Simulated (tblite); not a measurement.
**CH₆N₂O₂Si₂: frequency calculation**

System: CH₆N₂O₂Si₂, SMILES O=C(O)[SiH]1N[SiH2]N1.
Method: GFN2-xTB harmonic vibrations, gas phase (tblite 0.8.0).

It belongs to a series of runs on one base structure; here: H on Si replaced by COOH.

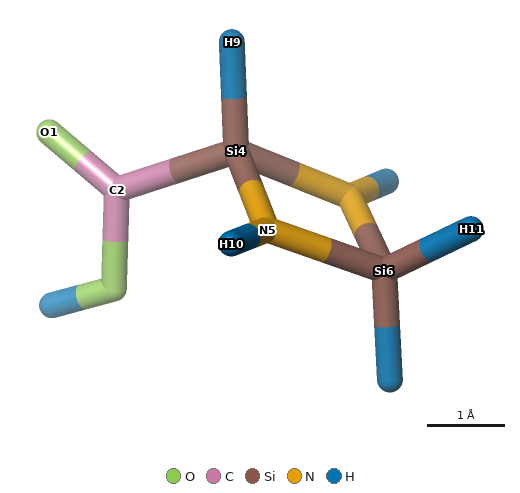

Fig. 1: The structure as given in the input (stick view, seen at a tilt; atoms are numbered from 1 in the order of the input).

Input
```
{"job": {"kind": "ir", "xc": "GFN2-xTB", "basis": "xTB"}, "charge": 0, "multiplicity": 1}
O      2.730591     1.198839    -0.885152
C      1.823065     0.431068    -0.677982
O      1.865056    -0.835150    -1.097045
Si     0.214316     0.871341     0.253808
N     -1.248844     0.357098    -0.524941
Si    -1.777546    -0.730297     0.731174
N     -0.264475    -0.273185     1.467194
H      2.698284    -1.019573    -1.566541
H      0.271388     2.270145     0.665119
H     -1.677011     0.633755    -1.387673
H     -2.941947    -0.239489     1.461032
H     -1.853902    -2.128668     0.326846
H      0.156636    -0.535399     2.337841
```

The first line tells a small driver script what to run in tblite; the rest is the geometry in Å.

Run on 1 CPU thread, shared host.

Launched with:
```bash
OMP_NUM_THREADS=1 python <driver script> task.json out
```

Output
```
mode    cm-1     km/mol
  1      23.2      2.38
  2      61.3      3.54
  3     109.0      0.06
  4     154.1     46.35
  5     178.5      0.13
  6     269.8     34.41
  7     367.1    206.45
  8     412.4      3.80
  9     424.3      2.51
 10     434.3      0.79
 11     480.3     20.11
 12     505.7      6.23
 13     553.3     98.03
 14     609.1    134.49
 15     675.4    110.14
 16     698.7    138.67
 17     702.4     43.76
 18     752.2      0.12
 19     776.3    276.15
 20     836.5    159.12
 21     864.9    435.55
 22     932.2      3.33
 23    1062.1      0.82
 24    1100.8    304.94
 25    1124.7    305.04
 26    1225.2     59.77
 27    1753.5    355.55
 28    2258.3    416.09
 29    2284.3    531.76
 30    2289.0    170.62
 31    3363.5     10.34
 32    3532.6      2.93
 33    3541.5      0.04
```

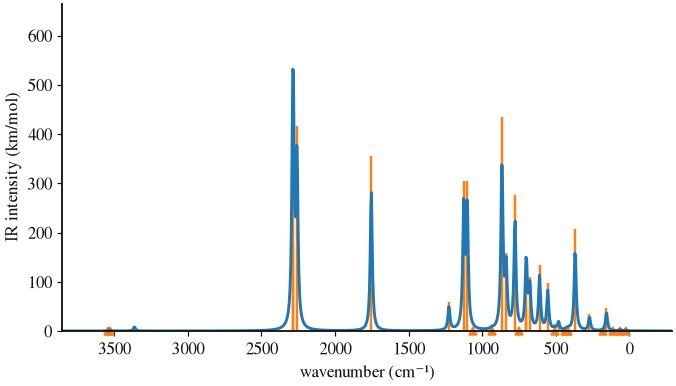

Fig. 2: Harmonic infrared spectrum, unscaled: sticks (degenerate modes added up, dark ones marked on the axis) with a Lorentzian envelope of 16 cm⁻¹ full width, scaled to the tallest stick. 33 modes from 23 to 3542 cm⁻¹, none imaginary. The strongest line is at 2284 cm⁻¹ (532 km/mol).

Summary

```csv
quantity,value
outcome,converged
total energy,−617.4904 eV
zero-point energy,49.1150 kcal/mol
peak memory,0.18 GiB
```

Time and hardware: a run of the GFN2-xTB harmonic vibrations calculation behind this (13 atoms in its input) took 0.76 s of wall time on one thread of Intel Xeon. The machine was shared with other jobs, which can slow a run.
